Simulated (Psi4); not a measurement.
Run report: BPH4, excited-state calculation

BPH4, computed with TDA (BP86)/def2-SVP, RKS (Psi4 1.11).

The geometry was optimised with BP86/def2-SVP.

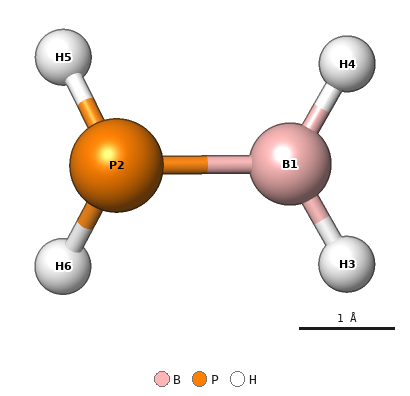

Fig. 1: The input geometry (ball-and-stick view, seen at a tilt; atoms are numbered from 1 in the order of the input).

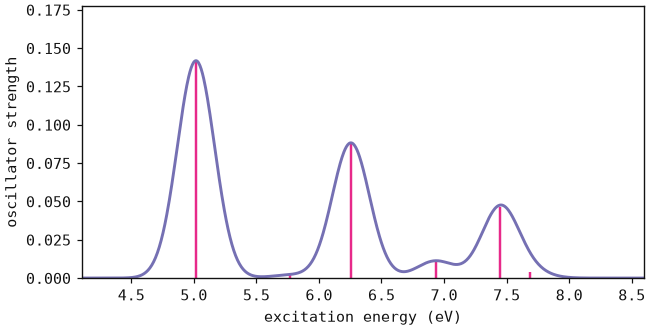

Fig. 2: Computed excitations as sticks (degenerate states added up, dark ones marked on the axis), with a Gaussian envelope of 0.35 eV full width at half maximum, scaled to the tallest. Of the 6 states the lowest lies at 5.02 eV (f = 0.142); the strongest line is at 5.02 eV, or 247 nm (f = 0.142).

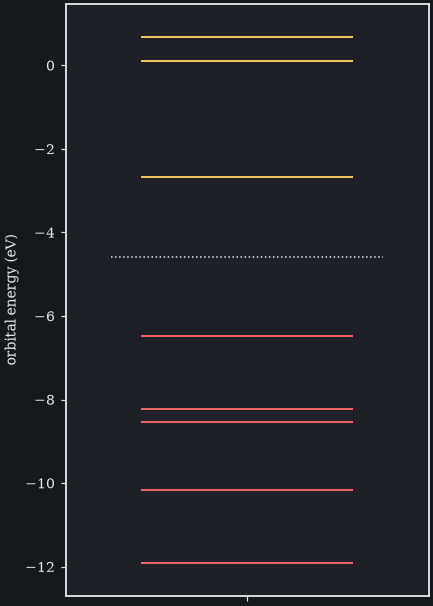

Fig. 3: Orbital energies near the frontier; the dotted line parts filled from empty levels, and levels within 0.02 eV of each other stand side by side. Highest filled −6.47 eV, lowest empty −2.68 eV, 3.79 eV apart.

These pictures come from the run below.

Input file (job.inp)
```python
memory 1600 MB

molecule m {
  B     -0.003064    -0.884850     0.115850
  P      0.377212     0.931927     0.258170
  H     -0.814471    -1.379759     0.871351
  H      0.698749    -1.582185    -0.587912
  H      0.711805     1.388650    -1.053719
  H     -0.867998     1.599978     0.469741
}

set basis def2-SVP
set save_jk true

from psi4.driver.procrouting.response.scf_response import tdscf_excitations
energy_value, wavefunction = energy("bp86", return_wfn=True)
states = tdscf_excitations(wavefunction, states=6, tda=True)
```

Command:
```bash
psi4 -n 1 job.inp job.out
```

What the program printed
```
Psi4 1.11 release

   => Loading Basis Set <=

    Name: DEF2-SVP
    Role: ORBITAL
    Keyword: BASIS

         ---------------------------------------------------------
                                   SCF
                              RKS Reference
                        1 Threads,   1525 MiB Core
         ---------------------------------------------------------

  ==> Geometry <==

    Molecular point group: c1
    Full point group: C1

    Geometry (in Angstrom), charge = 0, multiplicity = 1:

       Center              X                  Y                   Z               Mass
    ------------   -----------------  -----------------  -----------------  -----------------
         B           -0.250288944661    -1.301037271476    -0.079068107615    11.009305360000
         P            0.129987055339     0.515739728524     0.063251892385    30.973761998420
         H           -1.061695944661    -1.795946271476     0.676432892385     1.007825032230
         H            0.451524055339    -1.998372271476    -0.782830107615     1.007825032230
         H            0.464580055339     0.972462728524    -1.248637107615     1.007825032230
         H           -1.115222944661     1.183790728524     0.274822892385     1.007825032230

  Running in c1 symmetry.

  Rotational constants: A =      2.86202  B =      0.43490  C =      0.39884 [cm^-1]
  Rotational constants: A =  85801.14342  B =  13038.00066  C =  11956.97753 [MHz]
  Nuclear repulsion =   45.851544603022965

  Charge       = 0
  Multiplicity = 1
  Electrons    = 24
  Nalpha       = 12
  Nbeta        = 12

  ==> Algorithm <==

  SCF Algorithm Type is DF.
  DIIS enabled.
  MOM disabled.
  Fractional occupation disabled.
  Guess Type is SAD.
  Energy threshold   = 1.00e-06
  Density threshold  = 1.00e-06
  Integral threshold = 1.00e-12

  ==> Primary Basis <==

  Basis Set: DEF2-SVP
    Blend: DEF2-SVP
    Number of shells: 26
    Number of basis functions: 52
    Number of Cartesian functions: 54
    Spherical Harmonics?: true
    Max angular momentum: 2

  ==> DFT Potential <==

   => LibXC <=

    Version 7.1.2

   => Composite Functional: BP86 <=

    BP86 GGA Exchange-Correlation Functional

    Deriv               =              1
    GGA                 =           TRUE
    Meta                =          FALSE

    Exchange Hybrid     =          FALSE
    MP2 Hybrid          =          FALSE

   => Exchange Functionals <=

    1.0000     XC_GGA_X_B88

   => Correlation Functionals <=

    1.0000     XC_GGA_C_P86

   => LibXC Density Thresholds  <==

    XC_GGA_C_P86:  1.00E-15
    XC_GGA_X_B88:  1.00E-15

   => Molecular Quadrature <=

    Radial Scheme          =       TREUTLER
    Pruning Scheme         =           NONE
    Nuclear Scheme         =       TREUTLER

    Blocking Scheme        =         OCTREE
    BS radius alpha        =              1
    Pruning alpha          =              1
    Radial Points          =             75
    Spherical Points       =            302
    Total Points           =         130377
    Total Blocks           =           1034
    Max Points             =            256
    Max Functions          =             52
    Weights Tolerance      =       1.00E-15

   => Loading Basis Set <=

    Name: (DEF2-SVP AUX)
    Role: JKFIT
    Keyword: DF_BASIS_SCF

  ==> Integral Setup <==

  DFHelper Memory: AOs need 0.007 GiB; user supplied 0.943 GiB.
  SCF_SUBTYPE=INCORE selected. In-core MEM_DF algorithm will be used.
  Using in-core AOs.

  ==> MemDFJK: Density-Fitted J/K Matrices <==

    J tasked:                   Yes
    K tasked:                    No
    wK tasked:                   No
    Memory [MiB]:               965
    Algorithm:                 Core
    Schwarz Cutoff:           1E-12
    Mask sparsity (%):       0.0000
    Fitting Condition:        1E-10

   => Auxiliary Basis Set <=

  Basis Set: (DEF2-SVP AUX)
    Blend: DEF2-UNIVERSAL-JKFIT
    Number of shells: 87
    Number of basis functions: 275
    Number of Cartesian functions: 324
    Spherical Harmonics?: true
    Max angular momentum: 4

  Cached 100.0% of DFT collocation blocks in 0.175 [GiB].

  Minimum eigenvalue in the overlap matrix is 8.8668195422E-03.
  Reciprocal condition number of the overlap matrix is 1.9621604607E-03.
    Using symmetric orthogonalization.

  ==> Pre-Iterations <==

  SCF Guess: Superposition of Atomic Densities via on-the-fly atomic UHF (no occupation information).

   -------------------------
    Irrep   Nso     Nmo
   -------------------------
     A         52      52
   -------------------------
    Total      52      52
   -------------------------

  ==> Iterations <==

                           Total Energy        Delta E     RMS |[F,P]|

   @DF-RKS iter SAD:  -368.08347287795101   -3.68083e+02   0.00000e+00
   @DF-RKS iter   1:  -368.31515553780588   -2.31683e-01   8.43649e-03 DIIS/ADIIS
   @DF-RKS iter   2:  -368.19384008349658    1.21315e-01   1.06843e-02 DIIS/ADIIS
   @DF-RKS iter   3:  -368.47478841156141   -2.80948e-01   1.52924e-03 DIIS/ADIIS
   @DF-RKS iter   4:  -368.47823172713589   -3.44332e-03   8.66607e-04 DIIS/ADIIS
   @DF-RKS iter   5:  -368.47985923065033   -1.62750e-03   2.26136e-04 DIIS/ADIIS
   @DF-RKS iter   6:  -368.47996730029382   -1.08070e-04   1.72986e-05 DIIS
   @DF-RKS iter   7:  -368.47996799181959   -6.91526e-07   5.19574e-06 DIIS
   @DF-RKS iter   8:  -368.47996805246601   -6.06464e-08   7.10350e-07 DIIS
  Energy and wave function converged.

  ==> Post-Iterations <==

   Electrons on quadrature grid:
      Ntotal   =   24.0000101049 ; deviation = 1.010e-05

    Orbital Energies [Eh]
    ---------------------

    Doubly Occupied:

       1A    -76.349606     2A     -6.546919     3A     -6.321876
       4A     -4.544170     5A     -4.542209     6A     -4.539394
       7A     -0.594632     8A     -0.437492     9A     -0.373635
      10A     -0.313731    11A     -0.302513    12A     -0.237826

    Virtual:

      13A     -0.098564    14A      0.003989    15A      0.024641
      16A      0.090143    17A      0.121715    18A      0.139235
      19A      0.188533    20A      0.219981    21A      0.228186
      22A      0.291031    23A      0.340103    24A      0.346233
      25A      0.389304    26A      0.458954    27A      0.525070
      28A      0.563451    29A      0.613493    30A      0.621984
      31A      0.622206    32A      0.680731    33A      0.690581
      34A      0.853650    35A      0.891734    36A      0.939076
      37A      1.106499    38A      1.241912    39A      1.248475
      40A      1.353199    41A      1.363691    42A      1.473747
      43A      1.547532    44A      1.623649    45A      1.668840
      46A      1.734232    47A      1.790723    48A      1.973863
      49A      2.035444    50A      2.123962    51A      2.424642
      52A      2.468013

    Final Occupation by Irrep:
              A
    DOCC [    12 ]
    NA   [    12 ]
    NB   [    12 ]

  @DF-RKS Final Energy:  -368.47996805246601

   => Energetics <=

    Nuclear Repulsion Energy =             45.8515446030229654
    One-Electron Energy =                -597.9960690597552002
    Two-Electron Energy =                 212.4036492802641476
    DFT Exchange-Correlation Energy =     -28.7390928759978976
    Empirical Dispersion Energy =           0.0000000000000000
    VV10 Nonlocal Energy =                  0.0000000000000000
    Total Energy =                       -368.4799680524660062

Computation Completed

Properties will be evaluated at   0.000000,   0.000000,   0.000000 [a0]

Properties computed using the SCF density matrix

 Multipole Moments:

 ------------------------------------------------------------------------------------
     Multipole            Electronic (a.u.)      Nuclear  (a.u.)        Total (a.u.)
 ------------------------------------------------------------------------------------

 L = 1.  Multiply by 2.5417464519 to convert [e a0] to [Debye]
 Dipole X            :          0.9054705           -1.0628834           -0.1574129
 Dipole Y            :          1.0653638           -0.7694124            0.2959514
 Dipole Z            :          0.7911696           -0.9954578           -0.2042882
 Magnitude           :                                                    0.3925554

 ------------------------------------------------------------------------------------

	total time  =          3 seconds =       0.05 minutes

******************************************************************************************
**********                               WARNING                                **********
**********       The names of excited state variables changed between 1.5       **********
**********     and 1.6. For a quick solution, remove the symmetry specifier     **********
**********   from the variable name. For full details, see 'Notes on Psivars'   **********
**********                        in the documentation.                         **********
******************************************************************************************

         ---------------------------------------------------------
                         TDSCF excitation energies
         ---------------------------------------------------------

  ==> Options <==

     Residual threshold  : 1.0000e-04
     Initial guess       : denominators
     Reference           : RHF
     Solver type         : TDA (Davidson)

  ==> Requested Excitations <==

      6 singlet states with A symmetry

  ==> Seeking the lowest 6 singlet states with A symmetry

                         Generalized Davidson Solver

  ==> Options <==

    Max number of iterations        = 60
    Eigenvector tolerance           = 1.0000e-04
    Max number of expansion vectors = 1200

  => Iterations <=
                           Max[D[value]]     Max[|R|]   # vectors
  DavidsonSolver iter   1:   2.83781e-01  7.87677e-02     24
  DavidsonSolver iter   2:   9.28066e-03  7.87455e-03     30
  DavidsonSolver iter   3:   6.71998e-05  7.06349e-04     36
  DavidsonSolver iter   4:   5.75802e-07  4.81023e-05     41      Converged

******************************************************************************************
**********                               WARNING                                **********
**********  Length-gauge rotatory strengths are **NOT** gauge-origin invariant  **********
******************************************************************************************

                                    Excitation Energy         Total Energy        Oscillator Strength             Rotatory Strength
     #   Sym: GS->ES (Trans)        au              eV              au          au (length)    au (velocity)    au (length)    au (velocity)
    ---- -------------------- --------------- --------------- --------------- --------------- --------------- --------------- ---------------
     1        A->A (1 A)       0.18438         5.01720        -368.29559       0.1418          0.0091          0.0000          0.0000
     2        A->A (1 A)       0.21205         5.77011        -368.26792       0.0019          0.0001         -0.0000         -0.0000
     3        A->A (1 A)       0.22988         6.25541        -368.25009       0.0882          0.0085         -0.0000         -0.0000
     4        A->A (1 A)       0.25475         6.93213        -368.22522       0.0112          0.0008          0.0000          0.0000
     5        A->A (1 A)       0.27377         7.44959        -368.20620       0.0466          0.0410          0.0000          0.0000
     6        A->A (1 A)       0.28247         7.68650        -368.19749       0.0037          0.0006         -0.0000         -0.0000

Contributing excitations
Only contributions with abs(coeff) > 1.00e-01 will be printed:

Excited State    1 (1 A):   0.18438 au   247.12 nm f = 0.1418
  Sums of squares: Xssq =  1.000000e+00
     10a  ->  13a     0.292183 ( 8.537%)
     10a  ->  16a    -0.115089 ( 1.325%)
     12a  ->  13a    -0.930762 (86.632%)
     12a  ->  16a     0.108715 ( 1.182%)

Excited State    2 (1 A):   0.21205 au   214.87 nm f = 0.0019
  Sums of squares: Xssq =  1.000000e+00
     11a  ->  13a    -0.998281 (99.657%)

Excited State    3 (1 A):   0.22988 au   198.20 nm f = 0.0882
  Sums of squares: Xssq =  1.000000e+00
     10a  ->  13a     0.943243 (88.971%)
     12a  ->  13a     0.255313 ( 6.518%)
     12a  ->  16a    -0.124698 ( 1.555%)

Excited State    4 (1 A):   0.25475 au   178.85 nm f = 0.0112
  Sums of squares: Xssq =  1.000000e+00
     10a  ->  14a    -0.106339 ( 1.131%)
     12a  ->  14a     0.988388 (97.691%)

Excited State    5 (1 A):   0.27377 au   166.43 nm f = 0.0466
  Sums of squares: Xssq =  1.000000e+00
     12a  ->  15a     0.988174 (97.649%)

Excited State    6 (1 A):   0.28247 au   161.30 nm f = 0.0037
  Sums of squares: Xssq =  1.000000e+00
      9a  ->  13a     0.983731 (96.773%)
     10a  ->  14a    -0.131524 ( 1.730%)

******************************************************************************************
**********                               WARNING                                **********
**********       The names of excited state variables changed between 1.5       **********
**********     and 1.6. For a quick solution, remove the symmetry specifier     **********
**********   from the variable name. For full details, see 'Notes on Psivars'   **********
**********                        in the documentation.                         **********
******************************************************************************************

    Psi4 run time: 0:00:05.70
```

Results in brief

```tsv
quantity	value
outcome	converged
total energy	−368.479968 hartree
basis functions	52
HOMO	−6.47 eV
LUMO	−2.68 eV
dipole moment	1.00 D
lowest excitation	5.02 eV
hardware	1 thread of Intel Xeon (Granite Rapids), 64 GiB of memory available, shared host
wall time	6.9 s
peak memory	0.39 GiB
```
